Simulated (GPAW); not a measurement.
## Geometry relaxation, with input and output: CuF₂ (part 1 of 4)

The run: geometry relaxation of CuF₂, multiplicity 2. Method and program: SVWN5/dzp, UKS, scalar-relativistic datasets (GPAW 26.7.0).

The atoms were displaced at random from an optimised geometry.

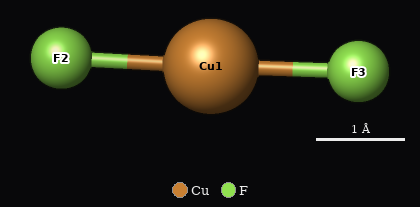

*The starting structure (ball-and-stick view, seen at a tilt; atoms are numbered from 1 in the order of the input). Sticks mark near contacts.*

Input (calc.py)
```python
import numpy as np
from ase import Atoms
from ase.io import write
from ase.optimize import LBFGSLineSearch
from ase.units import Bohr
from gpaw import GPAW, setup_paths
from gpaw.atom.configurations import parameters
from gpaw.atom.generator import Generator
from gpaw.utilities.adjust_cell import adjust_cell

# Set up the molecule
positions_bohr = np.array(
              [[  0.010053,  -0.004843,  -0.063674],
               [ -0.098920,  -0.025651,   3.192732],
               [  0.040799,   0.022983,  -3.274969]])
system = Atoms("CuFF", positions=positions_bohr * Bohr)
adjust_cell(system, 4.5, h=0.22)
system.set_initial_magnetic_moments([1.0, 0.0, 0.0])

# Generate the setups first
for symbol in ["Cu", "F"]:
    Generator(symbol, xcname="LDA_X+LDA_C_VWN", scalarrel=True, nofiles=True, txt=None).run(**parameters[symbol])
setup_paths.insert(0, ".")

# DFT calculator
calculator = GPAW(mode="lcao",
                  basis="dzp",
                  h=0.22,
                  xc="LDA_X+LDA_C_VWN",
                  occupations={"name": "fermi-dirac", "width": 0.05, "fixmagmom": True},
                  maxiter=100,
                  symmetry="off",
                  txt="-")
system.calc = calculator

opt = LBFGSLineSearch(system, trajectory="gs.traj")
converged = opt.run(fmax=0.01, steps=60)
print("Converged:", converged)
print(f"Final energy            {system.get_potential_energy():.5f} eV")
print(f"r(F2-Cu0)               {system.get_distance(2, 0):.4f} Ang")
print(f"r(F1-Cu0): {system.get_distance(1, 0):.4f} Ang")
write("relaxed.xyz", system)
```

Run on 1 thread of AMD EPYC (Zen 3), 64 GiB of memory available, shared host.

Launch command:
```bash
python calc.py
```

The program's output
```
__  _  _
 | _ |_)|_||  |
 |__||  | ||/\| - 26.7.0

units:  Angstrom and eV
cores:  1
OpenMP: False

Versions:
  Python: 3.12.14
  ASE:    3.29.0
  Numpy:  2.5.5
  Scipy:  1.18.1
  Libxc:  7.0.0

        _gpaw.cpython-312-x86_64-linux-gnu.so

Input parameters:
  mode=LCAO(),
  basis={'default': 'dzp'},
  h=0.22,
  maxiter=100,
  occupations=Occupations(name='fermi-dirac', width=0.05, fixmagmom=True),
  symmetry=Symmetry(point_group=False, time_reversal=False),
  xc=XC(name='LDA_X+LDA_C_VWN')
       .-----------------------.
      /|                       |
     / |                       |
    /  |                       |
   /   |                       |
  /    |                       |
 *     |                       |
 |     |                       |
 |     |                       |
 |     |        F              |
 |     |                       |
 |     |        Cu             |
 |     |                       |
 |     |        F              |
 |     |                       |
 |     |                       |
 |     .-----------------------.
 |    /                       /
 |   /                       /
 |  /                       /
 | /                       /
 |/                       /
 *-----------------------*

Atoms  # Å, Bohr magnetons
|   | symbol |        x |        y |        z |    initial magnetic moments |
|---|--------|----------|----------|----------|-----------------------------|
| 0 |     Cu | 4.860698 | 4.838143 | 6.588064 | ( 0.0000,  0.0000,  1.0000) |
| 1 |      F | 4.803032 | 4.827132 | 8.311280 | ( 0.0000,  0.0000,  0.0000) |
| 2 |      F | 4.876968 | 4.852868 | 4.888720 | ( 0.0000,  0.0000,  0.0000) |

Unit cell  # Å
| periodic |        x |        y |         z |   lengths |    angles |
|----------|----------|----------|-----------|-----------|-----------|
|       no | 9.680000 | 0.000000 |  0.000000 |  9.680000 | 90.000000 |
|       no | 0.000000 | 9.680000 |  0.000000 |  9.680000 | 90.000000 |
|       no | 0.000000 | 0.000000 | 13.200000 | 13.200000 | 90.000000 |

Number of symmetries: 1
Symmetry operations  # r_c * U_cc + t_c -> r_c
|   | kind |            matrix            |
|---|------|------------------------------|
| 0 |  E   |  1, 0, 0,  0, 1, 0,  0, 0, 1 |

BZ-sampling:
  Number of BZ points: 1
  Number of IBZ points: 1

  Monkhorst-Pack size: [1, 1, 1]
  Monkhorst-Pack shift: [0, 0, 0]

K-points  # in reciprocal-cell coordinates
|   |                                coordinates |     weight |
|---|--------------------------------------------|------------|
| 0 | (  0.00000000,   0.00000000,   0.00000000) | 1.00000000 |

basis functions: 41
Spin-components: 2 (collinear spins)
Bands:           17
Projectors:      16
Spin-degeneracy: 1
Datatype:        <class 'float'>

  Storage: CPU
  Wave functions: 11_152 bytes (11_152 per core)

Parallelization:
  kpt:    1
  domain: 1
  band:   1

Density:
  Valence electrons: 25.0
  Components: 2
  Grid points: [44 44 60]
  Charge: 0.0  # |e|

Potential:
  Grid points: [44 44 60]

species:
  Cu:
    name:    Copper
    Z:       29.0
    valence: 11
    core:    18
    charge:  0.0  # [|e|]
    file:    Cu.LDA_X+LDA_C_VWN
    compensation charges:
      type: gauss
      rc: 0.33  # [Å]
      lmax: 2
    cutoffs:
      filter: 2.06  # [Å]
      core: 2.43  # [Å]
    projectors
    | kind |    occ | energy [eV] | rcut [Å] |
    |------|--------|-------------|----------|
    |   4s |  1.000 |      -4.856 |    1.164 |
    |   4p |  0.000 |      -0.781 |    1.164 |
    |   3d | 10.000 |      -5.327 |    1.058 |
    |    s |        |      22.356 |    1.164 |
    |    p |        |      26.430 |    1.164 |
    |    d |        |      21.884 |    1.058 |

    LCAO basis set for Cu:
      Name: dzp
      File: Cu.dzp.basis.gz
      Number of radial functions: 5
      Number of spherical harmonics: 15
        l=0, rc=8.9688 Bohr: 4s-sz confined orbital
        l=2, rc=5.1719 Bohr: 3d-sz confined orbital
        l=0, rc=5.3281 Bohr: 4s-dz split-valence wave
        l=2, rc=3.1406 Bohr: 3d-dz split-valence wave
        l=1, rc=8.9688 Bohr: p-type Gaussian polarization
      Number of RI-basis functions 0

  F:
    name:    Fluorine
    Z:       9.0
    valence: 7
    core:    2
    charge:  0.0  # [|e|]
    file:    F.LDA_X+LDA_C_VWN
    compensation charges:
      type: gauss
      rc: 0.20  # [Å]
      lmax: 2
    cutoffs:
      filter: 1.14  # [Å]
      core: 0.74  # [Å]
    projectors
    | kind |    occ | energy [eV] | rcut [Å] |
    |------|--------|-------------|----------|
    |   2s |  2.000 |     -29.651 |    0.635 |
    |   2p |  5.000 |     -11.297 |    0.635 |
    |    s |        |      -2.440 |    0.635 |
    |    p |        |      15.914 |    0.635 |
    |    d |        |       0.000 |    0.635 |

    LCAO basis set for F:
      Name: dzp
      File: F.dzp.basis.gz
      Number of radial functions: 5
      Number of spherical harmonics: 13
        l=0, rc=3.8594 Bohr: 2s-sz confined orbital
        l=1, rc=4.8750 Bohr: 2p-sz confined orbital
        l=0, rc=2.0156 Bohr: 2s-dz split-valence wave
        l=1, rc=2.6094 Bohr: 2p-dz split-valence wave
        l=2, rc=4.8750 Bohr: d-type Gaussian polarization
      Number of RI-basis functions 0

Reference energy: -50349.500851  # eV

eigensolver:
  <gpaw.new.lcao.eigensolver.LCAOEigensolver object at 0x7a874e23e300>
density mixing:
  MSR1-Mixer
  Pratt-step length: 0.05
  Maximum mixing coefficient: 0.75
  Old densities: 10
  SVD Regularization: 0.005
  Good broyden scale: 1.0
  Trust region scale: 1.0
  Backstep threshold: 4.0
  History deletion threshold: 6.0
  Fourier metric: weight=20.0, sigma=0.015

occupation numbers:
  Fixed magnetic moment: 1.000
  Fermi-Dirac:
    width: 0.0500  # eV

FastPoissonSolver using
    Stencil: 6*3+1=19 point O(h^6) finite-difference Laplacian
    FFT axes: []
    FST axes: [np.int64(0), np.int64(1), np.int64(2)]

xc functional:
  name: None
interpolation: tri-quintic # 5. degree polynomial

       .-----------------------.
      /|                       |
     / |                       |
    /  |                       |
   /   |                       |
  /    |                       |
 *     |                       |
 |     |                       |
 |     |                       |
 |     |        F              |
 |     |                       |
 |     |        Cu             |
 |     |                       |
 |     |        F              |
 |     |                       |
 |     |                       |
 |     .-----------------------.
 |    /                       /
 |   /                       /
 |  /                       /
 | /                       /
 |/                       /
 *-----------------------*

Atoms  # Å, Bohr magnetons
|   | symbol |        x |        y |        z |    initial magnetic moments |
|---|--------|----------|----------|----------|-----------------------------|
| 0 |     Cu | 4.860698 | 4.838143 | 6.588064 | ( 0.0000,  0.0000,  1.0000) |
| 1 |      F | 4.803032 | 4.827132 | 8.311280 | ( 0.0000,  0.0000,  0.0000) |
| 2 |      F | 4.876968 | 4.852868 | 4.888720 | ( 0.0000,  0.0000,  0.0000) |

Unit cell  # Å
| periodic |        x |        y |         z |   lengths |    angles |
|----------|----------|----------|-----------|-----------|-----------|
|       no | 9.680000 | 0.000000 |  0.000000 |  9.680000 | 90.000000 |
|       no | 0.000000 | 9.680000 |  0.000000 |  9.680000 | 90.000000 |
|       no | 0.000000 | 0.000000 | 13.200000 | 13.200000 | 90.000000 |

Number of symmetries: 1
Symmetry operations  # r_c * U_cc + t_c -> r_c
|   | kind |            matrix            |
|---|------|------------------------------|
| 0 |  E   |  1, 0, 0,  0, 1, 0,  0, 0, 1 |

BZ-sampling:
  Number of BZ points: 1
  Number of IBZ points: 1

  Monkhorst-Pack size: [1, 1, 1]
  Monkhorst-Pack shift: [0, 0, 0]

K-points  # in reciprocal-cell coordinates
|   |                                coordinates |     weight |
|---|--------------------------------------------|------------|
| 0 | (  0.00000000,   0.00000000,   0.00000000) | 1.00000000 |

basis functions: 41
Spin-components: 2 (collinear spins)
Bands:           17
Projectors:      16
Spin-degeneracy: 1
Datatype:        <class 'float'>

  Storage: CPU
  Wave functions: 11_152 bytes (11_152 per core)

Parallelization:
  kpt:    1
  domain: 1
  band:   1

Density:
  Valence electrons: 25.0
  Components: 2
  Grid points: [44 44 60]
  Charge: 0.0  # |e|

Potential:
  Grid points: [44 44 60]

species:
  Cu:
    name:    Copper
    Z:       29.0
    valence: 11
    core:    18
    charge:  0.0  # [|e|]
    file:    Cu.LDA_X+LDA_C_VWN
    compensation charges:
      type: gauss
      rc: 0.33  # [Å]
      lmax: 2
    cutoffs:
      filter: 2.06  # [Å]
      core: 2.43  # [Å]
    projectors
    | kind |    occ | energy [eV] | rcut [Å] |
    |------|--------|-------------|----------|
    |   4s |  1.000 |      -4.856 |    1.164 |
    |   4p |  0.000 |      -0.781 |    1.164 |
    |   3d | 10.000 |      -5.327 |    1.058 |
    |    s |        |      22.356 |    1.164 |
    |    p |        |      26.430 |    1.164 |
    |    d |        |      21.884 |    1.058 |

    LCAO basis set for Cu:
      Name: dzp
      File: Cu.dzp.basis.gz
      Number of radial functions: 5
      Number of spherical harmonics: 15
        l=0, rc=8.9688 Bohr: 4s-sz confined orbital
        l=2, rc=5.1719 Bohr: 3d-sz confined orbital
        l=0, rc=5.3281 Bohr: 4s-dz split-valence wave
        l=2, rc=3.1406 Bohr: 3d-dz split-valence wave
        l=1, rc=8.9688 Bohr: p-type Gaussian polarization
      Number of RI-basis functions 0

  F:
    name:    Fluorine
    Z:       9.0
    valence: 7
    core:    2
    charge:  0.0  # [|e|]
    file:    F.LDA_X+LDA_C_VWN
    compensation charges:
      type: gauss
      rc: 0.20  # [Å]
      lmax: 2
    cutoffs:
      filter: 1.14  # [Å]
      core: 0.74  # [Å]
    projectors
    | kind |    occ | energy [eV] | rcut [Å] |
    |------|--------|-------------|----------|
    |   2s |  2.000 |     -29.651 |    0.635 |
    |   2p |  5.000 |     -11.297 |    0.635 |
    |    s |        |      -2.440 |    0.635 |
    |    p |        |      15.914 |    0.635 |
    |    d |        |       0.000 |    0.635 |

    LCAO basis set for F:
      Name: dzp
      File: F.dzp.basis.gz
      Number of radial functions: 5
      Number of spherical harmonics: 13
        l=0, rc=3.8594 Bohr: 2s-sz confined orbital
        l=1, rc=4.8750 Bohr: 2p-sz confined orbital
        l=0, rc=2.0156 Bohr: 2s-dz split-valence wave
        l=1, rc=2.6094 Bohr: 2p-dz split-valence wave
        l=2, rc=4.8750 Bohr: d-type Gaussian polarization
      Number of RI-basis functions 0

Reference energy: -50349.500851  # eV

eigensolver:
  <gpaw.new.lcao.eigensolver.LCAOEigensolver object at 0x7a874e2a2f60>
density mixing:
  MSR1-Mixer
  Pratt-step length: 0.05
  Maximum mixing coefficient: 0.75
  Old densities: 10
  SVD Regularization: 0.005
  Good broyden scale: 1.0
  Trust region scale: 1.0
  Backstep threshold: 4.0
  History deletion threshold: 6.0
  Fourier metric: weight=20.0, sigma=0.015

occupation numbers:
  Fixed magnetic moment: 1.000
  Fermi-Dirac:
    width: 0.0500  # eV

FastPoissonSolver using
    Stencil: 6*3+1=19 point O(h^6) finite-difference Laplacian
    FFT axes: []
    FST axes: [np.int64(0), np.int64(1), np.int64(2)]

xc functional:
  name: None
interpolation: tri-quintic # 5. degree polynomial

Initialization done in: 5.291 s

convergence criteria:
- Maximum [total energy] change in last 3 cyles: 0.0005 eV / valence electron
- Maximum integral of absolute [dens]ity change: 0.0001 electrons / valence electron
- Maximum integral of absolute [eigenst]ate change: 4e-08 eV^2 / valence electron
maximum number of iterations: 100

SCF iterations
|iter     |     time |      energy | eigst |  dens |  magmom |
|---------|----------|-------------|-------|-------|---------|
|iter:   1| 00:00:05 |  -11.271084 |      c|       |  +1.0148|
|iter:   2| 00:00:06 |   -9.906381 |      c| -0.81 |  +1.0141|
|iter:   3| 00:00:07 |   -8.347905 |      c| -0.89 |  +1.0095|
|iter:   4| 00:00:08 |   -8.354961 |      c| -1.13 |  +1.0065|
|iter:   5| 00:00:09 |   -8.396799 |      c| -1.31 |  +1.0021|
|iter:   6| 00:00:10 |   -8.413233 |      c| -1.69 |  +1.0007|
|iter:   7| 00:00:11 |   -8.404929 |      c| -1.84 |  +1.0000|
|iter:   8| 00:00:12 |   -8.405622c|      c| -2.32 |  +0.9999|
|iter:   9| 00:00:13 |   -8.405589c|      c| -2.86 |  +1.0000|
|iter:  10| 00:00:13 |   -8.405591c|      c| -3.47 |  +1.0000|
|iter:  11| 00:00:15 |   -8.405591c|      c| -4.10c|  +1.0000|

Converged in 11 steps
SCF loop duration: 9.469 s (0.861 s/step)
Energy contributions relative to reference atoms: (reference = -50349.500851)

Energy contributions:
  Kinetic:          -3.027234
  Coulomb:           1.721250
  Zero:              1.283303
  External:          0.000000
  Xc:               -8.348191
  Entropy:          -0.069439
  Spinorbit:         0.000000
  ----------------------------
  Free energy:      -8.440311
  Extrapolated:     -8.405591

dipole moment: (0.014469, -0.001261, -0.012506)  # |e|*Ang

Total magnetic moment: (0.000000, 0.000000, 1.000025)

Local magnetic moments
|        x |        y |        z |
|----------|----------|----------|
| 0.000000 | 0.000000 | 0.519840 |  # Cu   0
| 0.000000 | 0.000000 | 0.183986 |  # F    1
| 0.000000 | 0.000000 | 0.181838 |  # F    2
```

Timing: the GPAW run behind this (3 atoms in its input) took 2 min on one thread of AMD EPYC 7R43 (Zen 3). The machine was shared with other jobs, which can slow a run.
